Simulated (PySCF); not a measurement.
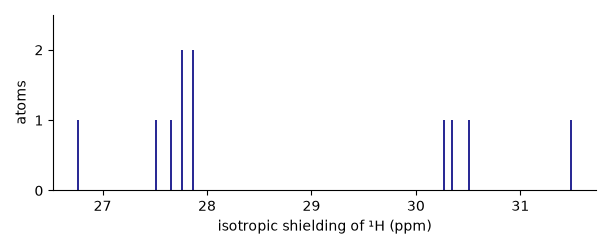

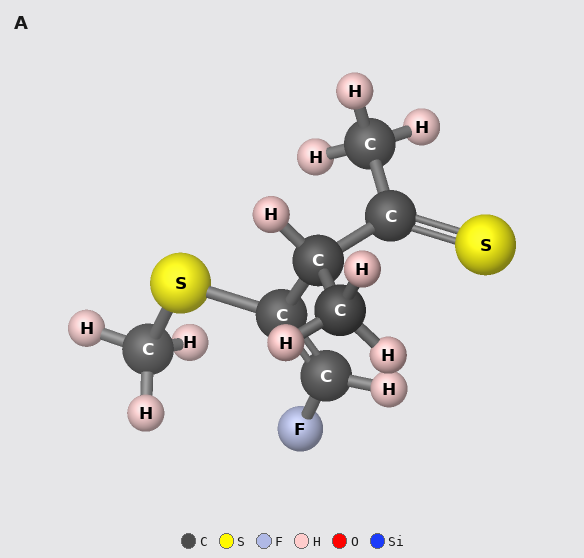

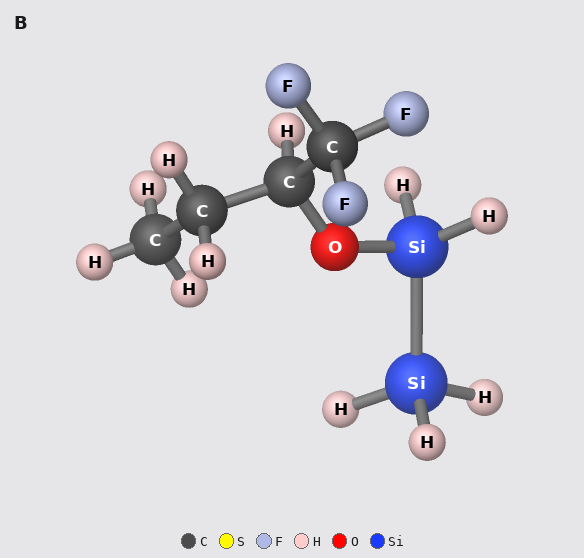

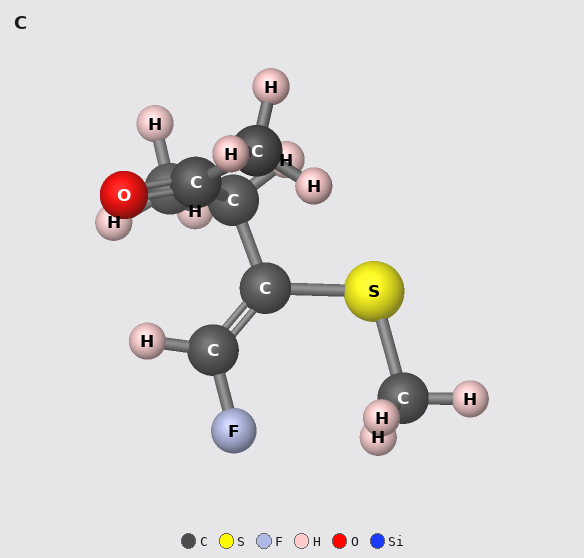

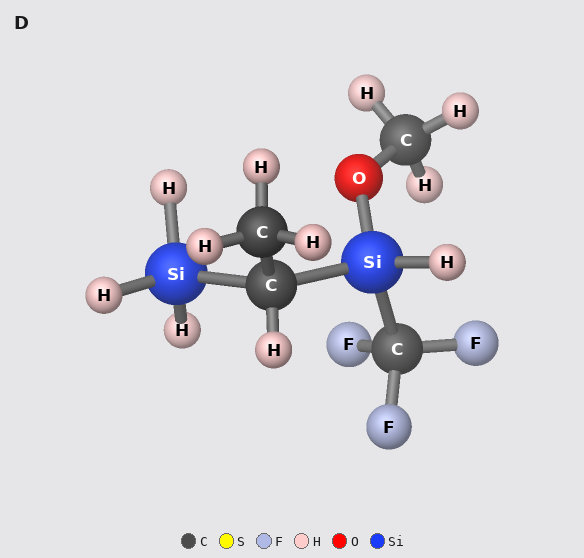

The sticks are computed shieldings of one of the molecules, for one fixed geometry (GFN2-xTB) with near-equal lines merged to their mean. Low shielding means a high chemical shift. Method: GIAO PBE0/pcSseg-1 NMR shielding, non-relativistic, gas phase (PySCF 2.14.0).

### Match the spectrum to a structure.

D, `CO[Si@@H]([C@@H](C)[SiH3])C(F)(F)F`. Its 11 H atoms give lines at 26.76, 27.51, 27.66, 27.76 (2 atoms), 27.87 (2 atoms), 30.27, 30.35, 30.51, 31.49 ppm.

The geometry is semi-empirical. Around Si such bond lengths and angles can be off by a tenth of an ångström or more and by several degrees, and values that hang on the shape move with them.

Run times: 4 timed runs behind this (PBE0/pcSseg-1 NMR shielding; inputs of 21 atoms) took 52 s to 2.5 min of wall time each, on one thread of AMD EPYC 7571 or Arm Neoverse V1. The hosts were shared, so the times are rough.
